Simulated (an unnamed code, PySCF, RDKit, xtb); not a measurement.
# Which structure has the formula CH4BSi?

Task: start from the formula CH4BSi (odd number of electrons), draw up candidate structures, narrow them down in stages, and characterise the one that lies lowest at 200 K.

The funnel: GFN2-xTB relaxations, single points with a density functional, relaxations at B3LYP/6-31G*, harmonic vibrations, and a last energy at a higher level. All values are calculated.

6 further runs of the same task are left out: 1 that didn't finish, 5 set aside as unsound or not needed.

### Step 1. Candidates

A program enumerates the bonding patterns with one Lewis structure each (two rings at most, one unusual centre or charged pair), with their diastereomers. O–O, O–halogen and N–halogen bonds and N–N–N chains are not drawn. That gives 25 candidates.

c009 [B]=C[SiH3]; c049 B=[C][SiH3]; c085 B[SiH]=[CH]; c093 [CH]=[BH-][SiH2+]; c135 [CH]=B[SiH3]; c159 B1[CH][SiH2]1; c176 [B]=[SiH]C; c285 [BH3-][C+]=[SiH]; c334 B=[Si]C; c411 B=C[SiH2]; c414 [CH2]B[SiH]; c432 [B]1C[SiH2]1; c551 [BH][SiH2][CH]; c559 B1C[SiH]1; c566 B[Si]=C; c587 B[C]=[SiH2]; c671 [BH2-]1[CH][SiH+]1; c717 [BH3-][Si+]=[CH]; c725 [B][SiH2][CH2]; c744 BC=[SiH]; c757 [BH]C[SiH]; c863 [BH][SiH]=C; c887 [B]C[SiH2]; c917 CB=[SiH]; c968 C=B[SiH2].

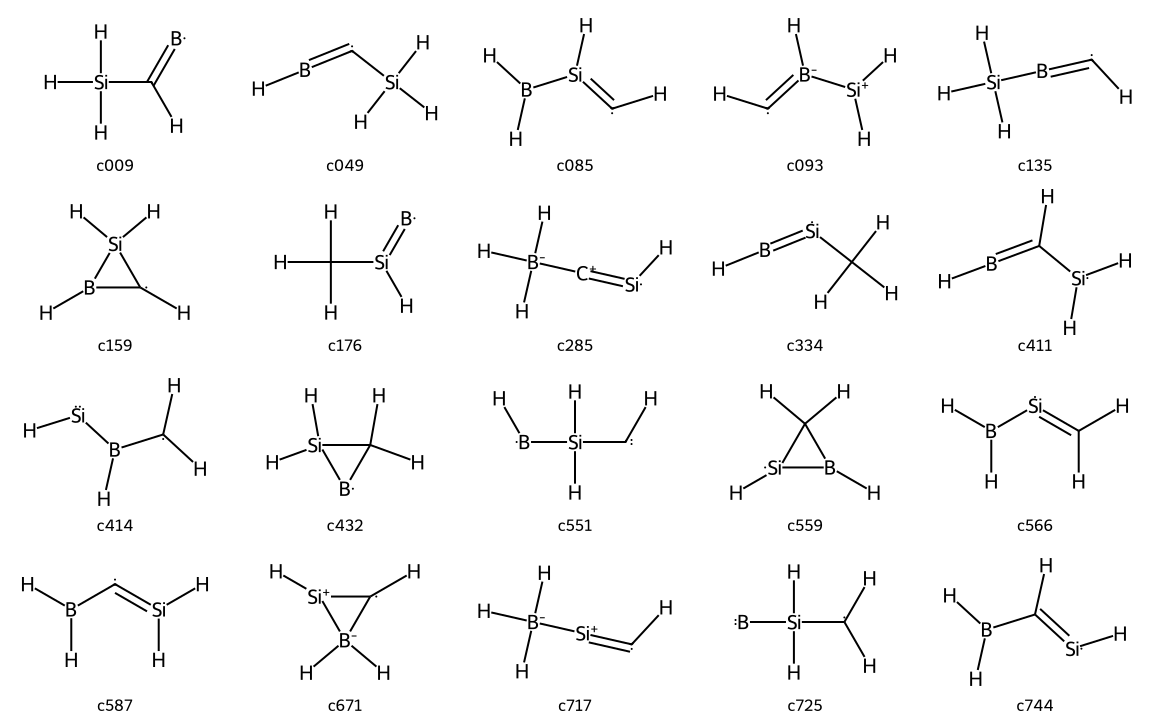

Structural formulas of the candidates (the first 20).

Candidates are built by distance geometry, with a force field where one applies, in up to four conformers (letters a to d). 16 starts with atoms placed at random are added, to find patterns that the rules miss.

### Step 2. Cheap relaxation of all starts

All 66 starts are relaxed the same way. One of them, c812 (atoms placed at random), in full:

Input file start.xyz:

```xyz
7
c812
C      0.449510    -1.962250     0.529050
B     -1.206380    -0.640890     0.773630
Si     0.135180     0.422010     0.024640
H      1.417380    -0.904910    -0.631840
H     -1.514720    -1.468140    -0.115420
H      0.828070     0.136330    -1.885280
H      1.815610     0.023420    -0.929610
```

Launch:

```
$ xtb start.xyz --gfn 2 --opt --uhf 1
```

What it wrote, cut to the lines that bear on the results:

```text
* xtb version 6.7.1
[...]
          :  # basis functions                  22          :
[...]
          :  # electrons                        15          :
[...]
          :  Hamiltonian                  GFN2-xTB          :
[...]
          :  net charge                          0          :
          :  unpaired electrons                  1          :
[...]
   *** convergence criteria satisfied after 27 iterations ***
[...]
   *** GEOMETRY OPTIMIZATION CONVERGED AFTER 28 ITERATIONS ***
[...]
   *** convergence criteria satisfied after 3 iterations ***
[...]
         ::                     SUMMARY                     ::
         :::::::::::::::::::::::::::::::::::::::::::::::::::::
         :: total energy              -7.016293493918 Eh    ::
         :: gradient norm              0.000624374561 Eh/a0 ::
         :: HOMO-LUMO gap              3.471118033325 eV    ::
         ::.................................................::
         :: SCC energy                -7.126823727803 Eh    ::
         :: -> isotropic ES            0.029130364545 Eh    ::
         :: -> anisotropic ES          0.003679553231 Eh    ::
         :: -> anisotropic XC          0.003135263077 Eh    ::
         :: -> dispersion             -0.003073134052 Eh    ::
         :: repulsion energy           0.110530233886 Eh    ::
         :: add. restraining           0.000000000000 Eh    ::
         :: total charge              -0.000000000000 e     ::
         :::::::::::::::::::::::::::::::::::::::::::::::::::::
[...]
         8        1.0000           -0.2882636              -7.8441 (HOMO)
         9                         -0.1607023              -4.3729 (LUMO)
[...]
          | TOTAL ENERGY               -7.016293493918 Eh   |
          | GRADIENT NORM               0.000624374561 Eh/α |
          | HOMO-LUMO GAP               3.471118033325 eV   |
           -------------------------------------------------
[...]
```

### Step 3. The minima found

63 of the 66 relaxations converged; 39 ended on a minimum already found. 24 distinct structures remain, the lowest 22 here:

```
label             start         SMILES after     spin  energy (kcal/mol)           note
 c679  random and drawn              B[Si]=C  doublet                0.0               
c432a  drawn and random            C=B[SiH2]  doublet                1.8  bonds changed
 c913            random               CB[Si]  doublet                2.6               
c744a  drawn and random             BC=[SiH]  doublet                5.0               
 c035  random and drawn          B[C]=[SiH2]  doublet                5.5               
c159b  drawn and random        B1[CH][SiH2]1  doublet                6.8               
c414a  drawn and random          [CH2]B[SiH]  doublet               10.5               
 c583            random            B=C[SiH2]  doublet               10.6               
 c164            random          B=[C][SiH3]  doublet               12.3               
c559a             drawn            B1C[SiH]1  doublet               15.4               
c917b             drawn             CB=[SiH]  doublet               19.3               
 c235            random      [BH3][CH][Si] ‡  doublet               20.4               
c717a             drawn      [BH3][Si][CH] ‡  doublet               22.4               
c135b  drawn and random         [CH]=B[SiH3]  doublet               25.2               
c411b  drawn and random          [B]=C[SiH3]  doublet               35.6  bonds changed
c085a             drawn          B[SiH]=[CH]  doublet               38.6               
c863b             drawn          [BH][SiH]=C  doublet               38.7               
c285a             drawn     [BH3-][C+]=[SiH]  doublet               41.6               
c757a  drawn and random           [BH]C[SiH]  doublet               42.1               
c176a             drawn           [B]=[SiH]C  doublet               51.2               
c049b             drawn  [B][C][SiH2].[H][H]  doublet               74.8     fell apart
c049a             drawn  [B][C][SiH2].[H][H]  doublet               74.9     fell apart
```

‡ marks the bonded skeleton alone, with all bonds drawn single: no Lewis structure was assigned that passes a check against the bond lengths.

GFN2-xTB has no spin polarisation, so it can't rank spin states and is rough for open shells.

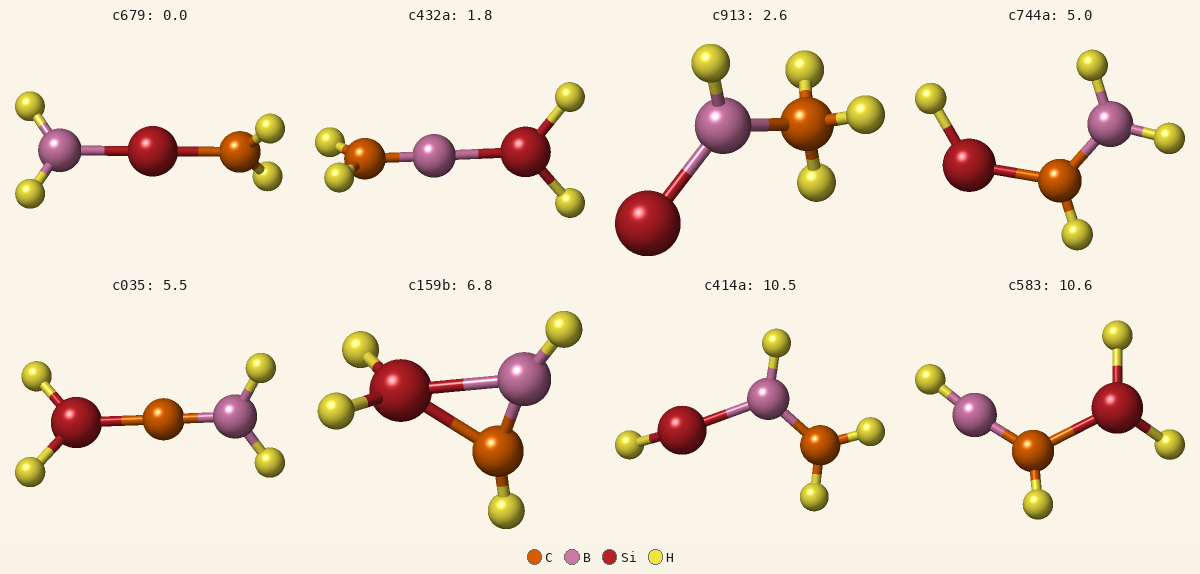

The 8 lowest minima that did not fall apart, with their GFN2-xTB energies in kcal/mol.

### Step 4. Single points on the low minima

A choice of the minima (the low ones first, few conformers of a pattern, up to a cap) and the lowest that fell apart get a single point at r2SCAN-D4/def2-SVP on the tight-binding geometry, and one at HF/STO-3G for comparison. The first, c679:

Input file input.yaml:

```yaml
crystal:
  periodic: [false, false, false]
  atoms:
    - {symbol: C, position_ang: [-0.874611, 1.148791, -1.734581]}
    - {symbol: B, position_ang: [0.331729, 0.128485, 1.525519]}
    - {symbol: Si, position_ang: [-0.289394, 0.651278, -0.158229]}
    - {symbol: H, position_ang: [-0.214468, 1.423725, -2.543299]}
    - {symbol: H, position_ang: [-1.925052, 1.191428, -1.980188]}
    - {symbol: H, position_ang: [0.525015, -1.010606, 1.768465]}
    - {symbol: H, position_ang: [0.534441, 0.931619, 2.366902]}
basis:
  gaussian:
    orbitals: def2-SVP
magnetization:
  spin_polarized: true
  initial_magnetization: 1
hamiltonian:
  xc: r2scan
  dispersion: d4
scf:
  lower_state_search: "off"
output: {orbitals: {seedname: orbitals}}
```

Launch:

```
$ dft run input.yaml --threads 1 --pin off --max-ram 2610MiB --events-out events.jsonl --progress --plain --runs-dir runs
```

What it wrote, cut to the lines that bear on the results:

```text
Warning: RAYON_NUM_THREADS=1 ignored (pool sized by the plan → 1); use --threads N
Functional definition: r2SCAN
  name "r2SCAN"
[...]
740 factors; their error is unknown
[...]
mean field -9646.69408862 eV, -354.5094689926 hartree, gradient 3.4e-6 eV, S^2 0.762011; 0 other end points of the search recorded, 0 dependent functions left out
reference -9646.69409908 eV, -354.5094693771 hartree; 15, 14 occupied and 51, 52 virtual orbitals, 740 factors
Total energy: -9646.71984928 eV, -354.5104156796 hartree
Checks for a lower state left out: stability, starts, cluster_reference, orbital_swaps, neighbouring_geometries, increment
```

Wall time 2.5 s (1 thread of Arm Neoverse V2, shared host).

Relative energies in kcal/mol, each column from its lowest structure that stays in one piece:

```
label               SMILES     spin  GFN2-xTB  HF/STO-3G  r2SCAN-D4/def2-SVP
 c913               CB[Si]  doublet       2.6        0.0                 0.0
c159b        B1[CH][SiH2]1  doublet       6.8       40.6                 2.8
c432a            C=B[SiH2]  doublet       1.8       32.1                 3.6
 c583            B=C[SiH2]  doublet      10.6       24.8                 3.7
c744a             BC=[SiH]  doublet       5.0       19.9                 6.2
c559a            B1C[SiH]1  doublet      15.4       44.5                12.8
 c164          B=[C][SiH3]  doublet      12.3       19.4                14.2
c917b             CB=[SiH]  doublet      19.3       48.2                14.4
 c679              B[Si]=C  doublet       0.0       43.2                15.8
 c035          B[C]=[SiH2]  doublet       5.5       32.8                19.9
c414a          [CH2]B[SiH]  doublet      10.5       46.3                27.8
 c235      [BH3][CH][Si] ‡  doublet      20.4       43.0                31.7
c717a      [BH3][Si][CH] ‡  doublet      22.4       61.1                47.7
c049b  [B][C][SiH2].[H][H]  doublet      74.8      126.7                77.3
```

‡ marks the bonded skeleton alone, with all bonds drawn single: no Lewis structure was assigned that passes a check against the bond lengths.

### Step 5. A second chance for lost patterns

Some ordinary bonding patterns rearranged or fell apart under GFN2-xTB. Their starts are relaxed at r2SCAN-D4/def2-SVP instead (label ending in r). The first, c432ar:

Input file input.yaml:

```yaml
crystal:
  periodic: [false, false, false]
  atoms:
    - symbol: C
      position_ang: [-1.747383, 0.684262, -1.285000]
    - symbol: B
      position_ang: [-0.421923, 0.307997, -2.018730]
    - symbol: Si
      position_ang: [-1.676425, -1.027466, -1.120750]
    - symbol: H
      position_ang: [-2.537065, 1.029500, -2.038888]
    - symbol: H
      position_ang: [-1.596686, 1.283312, -0.403181]
    - symbol: H
      position_ang: [-2.151080, -1.932236, -2.203519]
    - symbol: H
      position_ang: [-0.869457, -1.591962, -0.022824]
basis:
  gaussian:
    orbitals: def2-SVP
magnetization:
  spin_polarized: true
  initial_magnetization: 1
output:
  orbitals: {seedname: orbitals}
hamiltonian:
  xc: r2scan
  dispersion: d4
relax:
  f_tol: 0.01
```

Launch:

```
$ dft run input.yaml --threads 1 --pin off --max-ram 2610MiB --events-out events.jsonl --progress --plain --runs-dir runs
```

What it wrote, cut to the lines that bear on the results:

```text
Warning: RAYON_NUM_THREADS=1 ignored (pool sized by the plan → 1); use --threads N
[...]
[... 2 set-up lines as earlier in the session ...]
[...]
740 factors; their error is unknown
[...]
mean field -9645.53840023 eV, -354.4669982276 hartree, gradient 1.4e-5 eV, S^2 0.773286; 2 other end points of the search recorded, 0 dependent functions left out
[...]
reference -9645.53841090 eV, -354.4669986198 hartree; 15, 14 occupied and 51, 52 virtual orbitals, 740 factors
[...]
Atom 2 at    -1.252843    -1.175530    -1.327199 Å, force     0.003681    -0.002589     0.002394 eV/Å
Atom 3 at    -2.580416     0.726338    -1.958738 Å, force    -0.003606     0.001412     0.002282 eV/Å
Atom 4 at    -1.814783     1.595243    -0.557297 Å, force     0.006093    -0.001607    -0.001733 eV/Å
Atom 5 at    -2.465649    -1.742173    -1.980262 Å, force     0.000541     0.000539    -0.002115 eV/Å
Atom 6 at    -0.907120    -1.932436    -0.089265 Å, force    -0.001039    -0.002277     0.001638 eV/Å
Dipole moment:    -0.314580    -0.045566     0.077336 e Å
```

Run time: 80 s. Hardware: 1 thread of Arm Neoverse V2, shared host.

Energies at r2SCAN-D4/def2-SVP after that relaxation, from the lowest structure of the screen (which was not relaxed at this level):

```
 label        SMILES     spin  energy (kcal/mol)
c432ar  [B]1C[SiH2]1  doublet               21.1
```

### Step 6. Relaxing the best candidates

6 candidates are relaxed at B3LYP/6-31G* (chosen among the lowest in one piece). The first, c913:

Input file input.yaml:

```yaml
crystal:
  periodic: [false, false, false]
  atoms:
    - {symbol: C, position_ang: [-0.696136, -0.955889, -0.834474]}
    - {symbol: B, position_ang: [0.673478, -0.743911, -0.031265]}
    - {symbol: Si, position_ang: [2.106028, 0.280807, -0.768558]}
    - {symbol: H, position_ang: [-0.897363, -2.017022, -0.994737]}
    - {symbol: H, position_ang: [-0.727175, -0.473500, -1.813218]}
    - {symbol: H, position_ang: [0.741715, -1.255411, 1.036567]}
    - {symbol: H, position_ang: [-1.547248, -0.576934, -0.265015]}
basis:
  gaussian:
    orbitals: 6-31G_st_-spherical.json
magnetization:
  spin_polarized: true
  initial_magnetization: 1
hamiltonian:
  xc: {name: B3LYP}
relax:
  f_tol: 0.003
```

The basis set 6-31G* is read from a file made from the Basis Set Exchange's data (not shown).

Launch:

```
$ dft run input.yaml --threads 1 --pin off --max-ram 2610MiB --events-out events.jsonl --progress --plain --runs-dir runs
```

What it wrote, cut to the lines that bear on the results:

```text
Warning: RAYON_NUM_THREADS=1 ignored (pool sized by the plan → 1); use --threads N
[...]
Functional definition: B3LYP
  name "B3LYP"
[...]
636 factors; integrals over basis functions are off by at most 4.0e-4 eV
[...]
mean field -9653.45259868 eV, -354.7578396562 hartree, gradient 2.5e-5 eV, S^2 0.752251; 4 other end points of the search recorded, 0 dependent functions left out
[...]
Atom 2 at     2.344255     0.036751    -0.077073 Å, force    -0.000349    -0.000096    -0.000176 eV/Å
Atom 3 at    -0.905252    -2.076782    -0.914918 Å, force     0.000243     0.000505     0.000342 eV/Å
Atom 4 at    -1.087301    -0.596833    -1.877182 Å, force    -0.000227     0.000280    -0.000636 eV/Å
Atom 5 at     1.066916    -0.950253     0.720513 Å, force     0.000108    -0.000246     0.000090 eV/Å
Atom 6 at    -1.565480    -0.624586    -0.168293 Å, force     0.000501    -0.000055    -0.000227 eV/Å
Dipole moment:    -0.303788    -0.091805    -0.090118 e Å
```

Wall time 43 s (1 thread of Arm Neoverse V2, shared host).

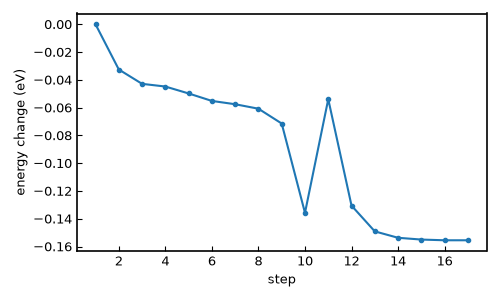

Energy along the run, all evaluated steps.

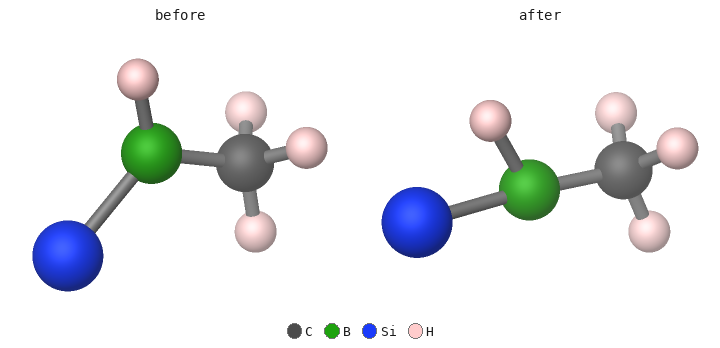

Before and after, at one scale.

After the run. Bond lengths: C1–B2 1.554 Å, B2–Si3 1.866 Å, C1–H4 1.099 Å, C1–H5 1.095 Å, B2–H6 1.331 Å, C1–H7 1.099 Å. Angles: C1–B2–Si3 175.8°, C1–B2–H6 118.1°, Si3–B2–H6 66.1°, B2–C1–H4 111.1°, B2–C1–H5 112.1°, B2–C1–H7 111.1°, H4–C1–H5 107.9°, H4–C1–H7 106.5°, H5–C1–H7 107.9°.

### Step 7. After refinement

```
label     spin  r2SCAN-D4/def2-SVP (kcal/mol)  B3LYP/6-31G*, relaxed (kcal/mol)  time                               note
 c913  doublet                            0.0                               0.0  43 s  rearranged to [CH3][B]1[H][Si]1 ‡
c744a  doublet                            6.2                               9.0  22 s                                   
 c583  doublet                            3.7                               9.9  30 s                                   
c159b  doublet                            2.8                              11.4  47 s                                   
c432a  doublet                            3.6                              12.8  16 s                                   
c559a  doublet                           12.8                              17.1  79 s
```

‡ marks the bonded skeleton alone, with all bonds drawn single: no Lewis structure was assigned that passes a check against the bond lengths.

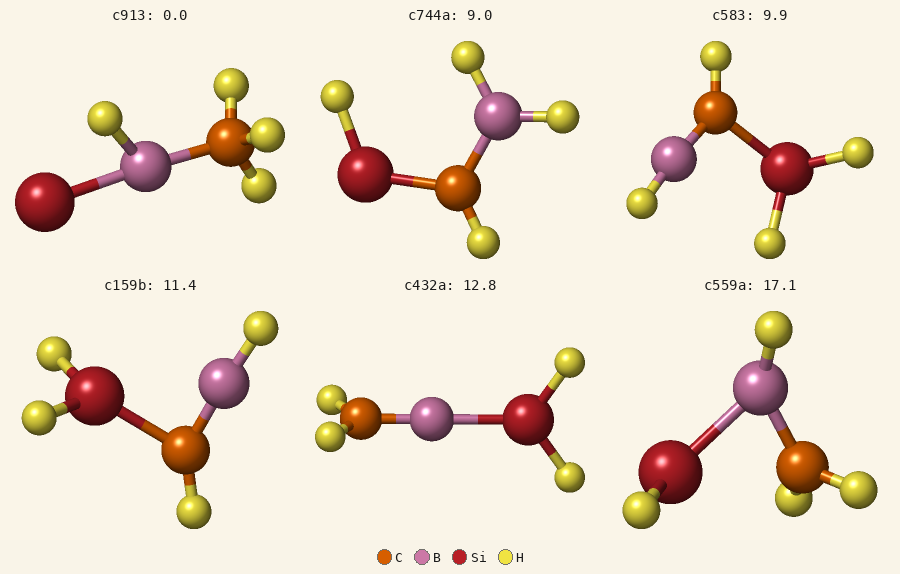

The relaxed structures, with energies at B3LYP/6-31G* in kcal/mol.

### Step 8. Are they minima? Harmonic frequencies

The lowest few in one piece go on as finalists (c159b, c432a, c559a drop out). Harmonic vibrations at B3LYP/6-31G* test each finalist and give the zero-point energy and the thermal terms. The first, c913:

Input file input.yaml:

```yaml
crystal:
  periodic: [false, false, false]
  atoms:
    - {symbol: C, position_ang: [-0.815565, -0.981526, -0.888364]}
    - {symbol: B, position_ang: [0.615726, -0.548631, -0.465384]}
    - {symbol: Si, position_ang: [2.344255, 0.036751, -0.077073]}
    - {symbol: H, position_ang: [-0.905252, -2.076782, -0.914918]}
    - {symbol: H, position_ang: [-1.087301, -0.596833, -1.877182]}
    - {symbol: H, position_ang: [1.066916, -0.950253, 0.720513]}
    - {symbol: H, position_ang: [-1.565480, -0.624586, -0.168293]}
basis:
  gaussian:
    orbitals: 6-31G_st_-spherical.json
magnetization:
  spin_polarized: true
  initial_magnetization: 1
hamiltonian:
  xc: {name: B3LYP}
scf:
  lower_state_search: off
phonons: {}
```

The basis set 6-31G* is read from a file made from the Basis Set Exchange's data (not shown).

Launch:

```
$ dft run input.yaml --threads 1 --pin off --max-ram 2610MiB --events-out events.jsonl --progress --plain --runs-dir runs
```

What it wrote, cut to the lines that bear on the results:

```text
Warning: RAYON_NUM_THREADS=1 ignored (pool sized by the plan → 1); use --threads N
[... 2 set-up lines as earlier in the session ...]
[...]
634 factors; integrals over basis functions are off by at most 5.6e-4 eV
[...]
mean field -9653.60810118 eV, -354.7635542676 hartree, gradient 2.7e-6 eV, S^2 0.752625; 0 other end points of the search recorded, 0 dependent functions left out
[...]
Atom 5 at     1.066916    -0.950253     0.720513 Å, force     0.000104    -0.000246     0.000081 eV/Å
Atom 6 at    -1.565480    -0.624586    -0.168293 Å, force     0.000504    -0.000062    -0.000239 eV/Å
Dipole moment:    -0.303790    -0.091805    -0.090119 e Å
Vibrations: 147.32 253.48 276.69 553.00 790.99 801.29 1063.44 1217.07 1375.80 1482.25 1488.84 1824.32 3027.34 3079.44 3117.33 cm⁻¹, zero-point energy 1.270751 eV
Checks for a lower state left out: stability, starts, cluster_reference, orbital_swaps, neighbouring_geometries, increment
```

Wall time 56 s (1 thread of Arm Neoverse V2, shared host).

### Step 9. Zero-point energy and free-energy terms

At 200 K and 1 atm, ideal gas, rigid rotor and harmonic oscillator:

```
label               SMILES     spin  point group  lowest mode (cm⁻¹)  zero-point (kcal/mol)  G − E (kcal/mol)
 c913  [CH3][B]1[H][Si]1 ‡  doublet           Cs                 147                   29.3              18.8
c744a             BC=[SiH]  doublet           Cs                 184                   27.2              16.7
 c583            B=C[SiH2]  doublet           C1                 178                   26.2              15.5
```

Chiral structures get −RT ln 2 for their mirror image.

‡ marks the bonded skeleton alone, with all bonds drawn single: no Lewis structure was assigned that passes a check against the bond lengths.

### Step 10. Energies at the top level

Single points at CCSD(T)/def2-SVP on the refined geometries decide the order.

c913, CCSD(T)/def2-SVP:

Changes to input.yaml since step 8:

```diff
@@ -12,3 +12,3 @@
   gaussian:
-    orbitals: 6-31G_st_-spherical.json
+    orbitals: def2-SVP
 magnetization:
@@ -16,6 +16,6 @@
   initial_magnetization: 1
-hamiltonian:
-  xc: {name: B3LYP}
+correlation:
+  method: ccsd_t
+  frozen_orbitals: {B: 1, C: 1, H: 0, Si: 5}
 scf:
-  lower_state_search: off
-phonons: {}
+  omitted_lower_state_checks: [cluster_reference]
```

Launch:

```
$ dft run input.yaml --threads 1 --pin off --max-ram 2610MiB --events-out events.jsonl --progress --plain --runs-dir runs
```

What it wrote, cut to the lines that bear on the results:

```text
Warning: RAYON_NUM_THREADS=1 ignored (pool sized by the plan → 1); use --threads N
Functional definition: HF
  name "HF"
[...]
667 factors; integrals over basis functions are off by at most 1.1e-3 eV
[...]
mean field -9621.51496280 eV, -353.5841531859 hartree, gradient 6.7e-6 eV, S^2 0.765818; 4 other end points of the search recorded, 0 dependent functions left out
7 core orbitals not correlated: weight in the atoms' cores, before any rotation towards them, 1.000 or more for the frozen orbitals, at most 0.000 for the correlated occupied ones
reference -9621.51496280 eV, -353.5841531859 hartree; 8, 7 occupied and 51, 52 virtual orbitals, 667 factors
second order -8.12686830 eV of doubles, -0.00000000 eV of singles
cycle   1  -8.97555035 eV  change   -8.5e-1 eV  update   8.3e-2
[...]
cycle  12  -9.35932008 eV  change    5.5e-6 eV  update   9.2e-6
perturbative correction -0.32803824 eV, -0.0120551828 hartree
Total energy: -9631.20232112 eV, -353.9401570376 hartree
Checks for a lower state left out: cluster_reference
```

Wall time 3.9 s (1 thread of Arm Neoverse V2, shared host).

### Step 11. c913 at MP2/def2-TZVPP

Changes to input.yaml since step 10:

```diff
@@ -12,3 +12,3 @@
   gaussian:
-    orbitals: def2-SVP
+    orbitals: def2-TZVPP
 magnetization:
@@ -17,5 +17,3 @@
 correlation:
-  method: ccsd_t
+  method: mp2
   frozen_orbitals: {B: 1, C: 1, H: 0, Si: 5}
-scf:
-  omitted_lower_state_checks: [cluster_reference]
```

Launch:

```
$ dft run input.yaml --threads 1 --pin off --max-ram 2610MiB --events-out events.jsonl --progress --plain --runs-dir runs
```

What it wrote, cut to the lines that bear on the results:

```text
Warning: RAYON_NUM_THREADS=1 ignored (pool sized by the plan → 1); use --threads N
[... 2 set-up lines as earlier in the session ...]
[...]
928 factors; integrals over basis functions are off by at most 9.9e-4 eV
[...]
mean field -9626.14242221 eV, -353.7542091827 hartree, gradient 1.7e-6 eV, S^2 0.768679; 4 other end points of the search recorded, 0 dependent functions left out
7 core orbitals not correlated: weight in the atoms' cores, before any rotation towards them, 1.000 or more for the frozen orbitals, at most 0.000 for the correlated occupied ones
reference -9626.14242221 eV, -353.7542091827 hartree; 8, 7 occupied and 145, 146 virtual orbitals, 928 factors
second order -9.94308447 eV of doubles, -0.00000000 eV of singles
Total energy: -9636.08550668 eV, -354.1196107972 hartree
```

It took 4.8 s on 1 thread of Arm Neoverse V2, shared host.

(Part 1 of 2 ends here.)
